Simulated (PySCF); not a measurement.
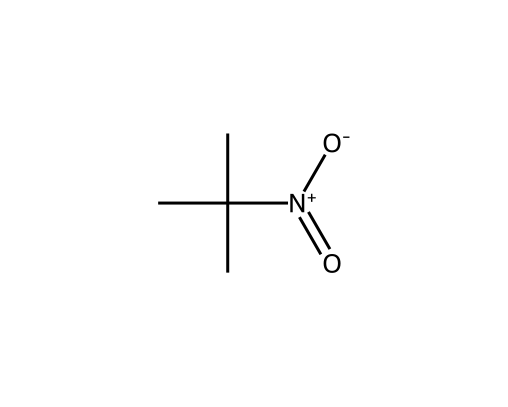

Skeletal drawing of a molecule.

**Transcribe the drawing into SMILES.**

CC(C)(C)[N+](=O)[O-]

**What is the molecular formula?**

C4H9NO2.

The parts below concern this one geometry. Atoms keep their numbers from picture to picture. The geometry was computed by an optimisation with PBE0-D3(BJ)/def2-SVP. No frequency run is at hand to confirm it as a minimum.

Bond orders

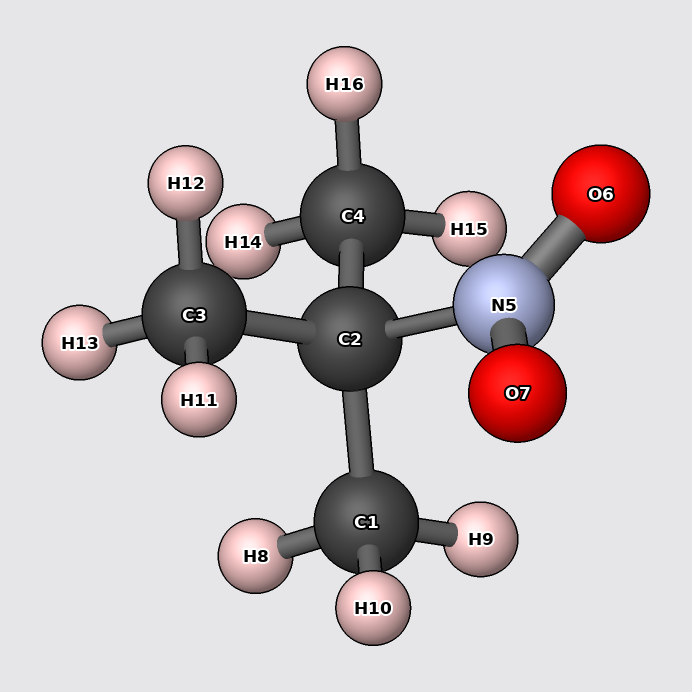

The thickness of each stick grows with its Mayer bond order. No frequency run is at hand to confirm it as a minimum. Level of theory: PBE0/pcSseg-1 in acetone (IEF-PCM) (PySCF 2.14.0).

**Which bond has the lowest Mayer bond order?**

C2–N5, 0.71, at 1.537 Å.

List the Mayer bond orders of C1–H8, C1–H9, C1–C2, C2–C4, C2–N5, C1–H10, C3–H12, C3–H13, C4–H14, C4–H15, C4–H16, N5–O6, N5–O7 (one bond of each equivalent set). Atoms whose distances differ by more than 0.02 Å in this geometry are listed apart.

```json
{"bond": "C1–H8", "Mayer order": "0.95", "length (Å)": "1.100"}
{"bond": "C1–H9", "Mayer order": "0.95", "length (Å)": "1.100"}
{"bond": "C1–C2", "Mayer order": "1.00", "length (Å)": "1.525"}
{"bond": "C2–C4", "Mayer order": "1.03", "length (Å)": "1.516"}
{"bond": "C2–N5", "Mayer order": "0.71", "length (Å)": "1.537"}
{"bond": "C1–H10", "Mayer order": "0.95", "length (Å)": "1.098"}
{"bond": "C3–H12", "Mayer order": "0.95", "length (Å)": "1.100"}
{"bond": "C3–H13", "Mayer order": "0.95", "length (Å)": "1.100"}
{"bond": "C4–H14", "Mayer order": "0.94", "length (Å)": "1.100"}
{"bond": "C4–H15", "Mayer order": "0.95", "length (Å)": "1.098"}
{"bond": "C4–H16", "Mayer order": "0.95", "length (Å)": "1.098"}
{"bond": "N5–O6", "Mayer order": "1.61", "length (Å)": "1.207"}
{"bond": "N5–O7", "Mayer order": "1.58", "length (Å)": "1.209"}
```

NMR shielding

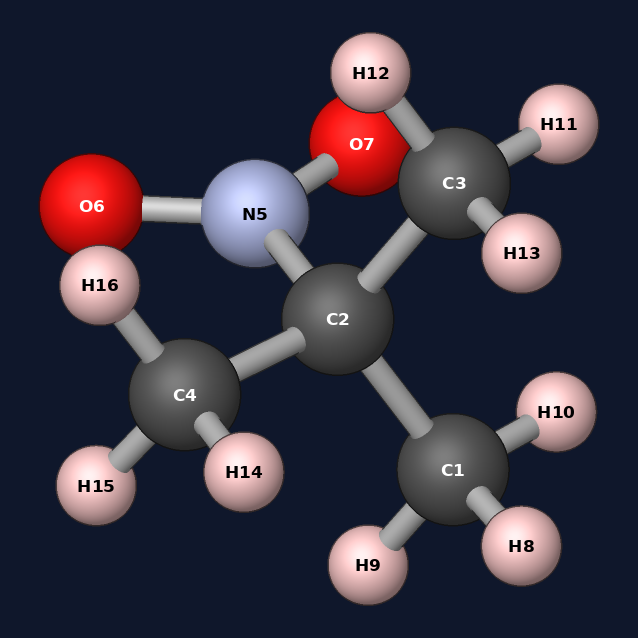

No frequency run is at hand to confirm it as a minimum. Level of theory: GIAO PBE0/pcSseg-1 NMR shielding, non-relativistic, IEF-PCM chloroform (PySCF 2.14.0). Principal shieldings σ11 ≤ σ22 ≤ σ33, span Ω = σ33 − σ11, skew κ = 3(σiso − σ22)/Ω.

Give the shielding tensors of the N atoms.

```csv
atom,σ11,σ22,σ33,σiso,Ω,κ
N5,−305.5,−271.7,51.1,−175.4,356.6,0.81
```

Shieldings and span in ppm.

Charges

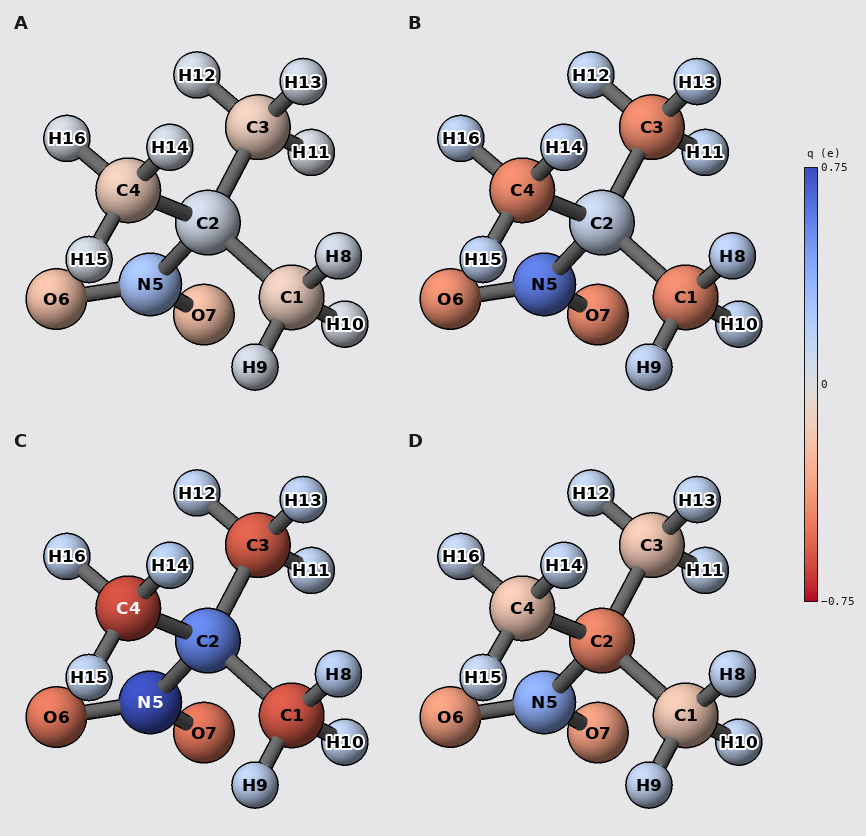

Atomic charges of one calculation by 4 schemes, on one colour scale. No frequency run is at hand to confirm it as a minimum. Computed with PBE0/pcSseg-1 in acetone (IEF-PCM) (PySCF 2.14.0).

**The schemes are ESP-fitted, Hirshfeld, IAO, Mulliken. Which panel shows which?**

A Hirshfeld, B IAO, C ESP-fitted, D Mulliken.

List the charges (e), one line for each set of equivalent atoms. Atoms whose distances differ by more than 0.02 Å in this geometry are listed apart.

| atom | Hirshfeld | IAO | ESP-fitted | Mulliken |
| --- | --- | --- | --- | --- |
| C1, C3 | −0.12 | −0.42 | −0.57 | −0.16 |
| C2 | 0.07 | 0.11 | 0.53 | −0.43 |
| C4 | −0.12 | −0.42 | −0.60 | −0.15 |
| N5 | 0.25 | 0.57 | 0.72 | 0.36 |
| O6 | −0.20 | −0.40 | −0.47 | −0.34 |
| O7 | −0.20 | −0.41 | −0.48 | −0.34 |
| H8 | 0.06 | 0.16 | 0.17 | 0.14 |
| H9 | 0.05 | 0.15 | 0.15 | 0.13 |
| H10, H11 | 0.04 | 0.16 | 0.15 | 0.14 |
| H12 | 0.05 | 0.15 | 0.15 | 0.13 |
| H13 | 0.06 | 0.16 | 0.17 | 0.14 |
| H14 | 0.06 | 0.16 | 0.18 | 0.14 |
| H15 | 0.04 | 0.15 | 0.15 | 0.13 |
| H16 | 0.04 | 0.15 | 0.15 | 0.13 |

Mulliken values depend strongly on the basis set and can even reverse the polarity of a bond.

Wall-clock times with 16 atoms in the input: PBE0/pcSseg-1 NMR shielding (2 runs), 15 to 17 s each; PBE0-D3(BJ)/def2-SVP geometry optimisation, 49 s. They ran on one thread of Intel Xeon Platinum 8559C. Each time covers all that its run computed. The hosts were shared with other jobs.
